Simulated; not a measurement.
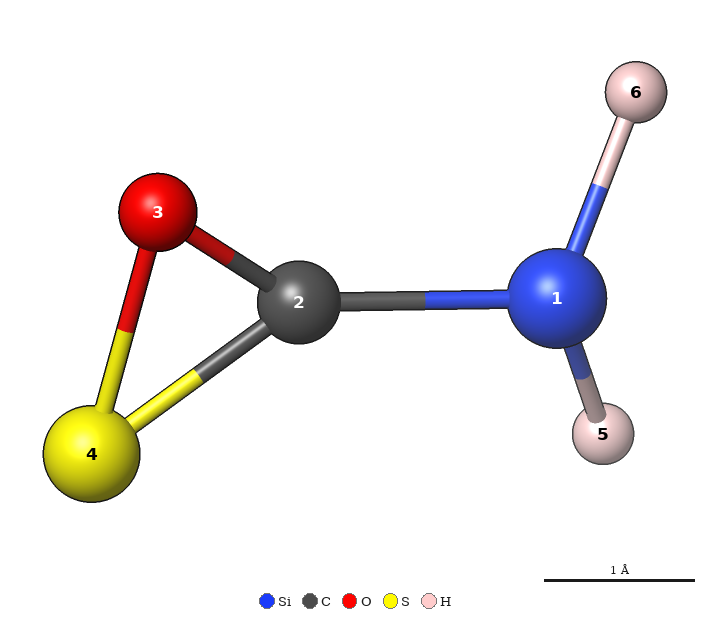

Orthographic view. Atoms fade into the background with distance from the viewer. Computed geometry: PBE0-D4/def2-TZVP optimisation. No frequency run is at hand to confirm it as a minimum.

Write a Z-matrix (Å, degrees) in the order of the atom numbers, with these reference atoms: 2 to 1; 3 to 2, 1; 4 to 2, 3, 1; 5 to 1, 2, 3; 6 to 1, 5, 2.

```
Si 
C    1   1.752
O    2   1.328   1   141.9
S    2   1.725   3    69.1   1   158.5
H    1   1.478   2   109.3   3  -171.9
H    1   1.480   5   116.4   2  -128.5
```

Run time: the PBE0-D4/def2-TZVP run behind this (6 atoms in its input) took 24 s on 2 threads of Arm Neoverse V2. The host was shared, and the program was a development build.
